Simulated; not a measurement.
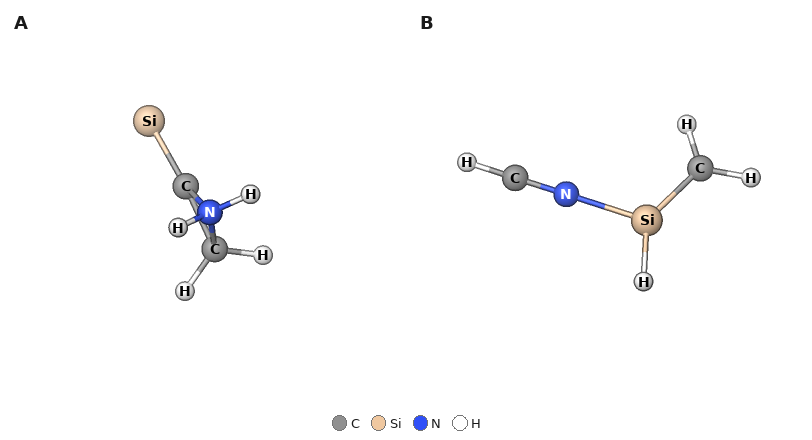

2 stationary structures of one formula. Charge +1, singlet. Geometries: PBE0-D4/def2-TZVP. Electronic energies: r2SCAN-D4/def2-TZVPP, without zero-point energy. No frequency run is at hand to confirm each as a minimum. Each is one conformer, not always the lowest.

### Rank them by energy, lowest first.

B is lowest (Cs); A lies 23.6 kcal/mol above it (Cs).

Give E(B) − E(A) in kcal/mol at these levels too: RHF-CCSD(T) (frozen core)/def2-TZVPP; PBE-D4/def2-TZVPP; PBE0-D4/def2-TZVP; B3LYP-D4/def2-TZVPP; PBE0-D4/def2-TZVPP; r2SCAN-D4/def2-TZVPP; ωB97M-V/def2-TZVPP.

```
                               level  E(B) − E(A) (kcal/mol)
RHF-CCSD(T) (frozen core)/def2-TZVPP                   −23.7
                   PBE-D4/def2-TZVPP                   −18.6
                   PBE0-D4/def2-TZVP                   −16.0
                 B3LYP-D4/def2-TZVPP                   −23.1
                  PBE0-D4/def2-TZVPP                   −15.4
                r2SCAN-D4/def2-TZVPP                   −23.6
                  ωB97M-V/def2-TZVPP                   −16.9
```

Run times: 14 timed runs behind this (inputs of 8 atoms) took 2.1 to 51 s of wall time each (median 4.6 s), on 2 threads of Arm Neoverse V1. For example: PBE-D4/def2-TZVPP (2 runs), 2.1 to 2.3 s each; CCSD(T)/def2-TZVPP (2 runs), 48 to 51 s each. Each time covers all that its run computed. The hosts were shared, so the times are rough. The program was a development build.
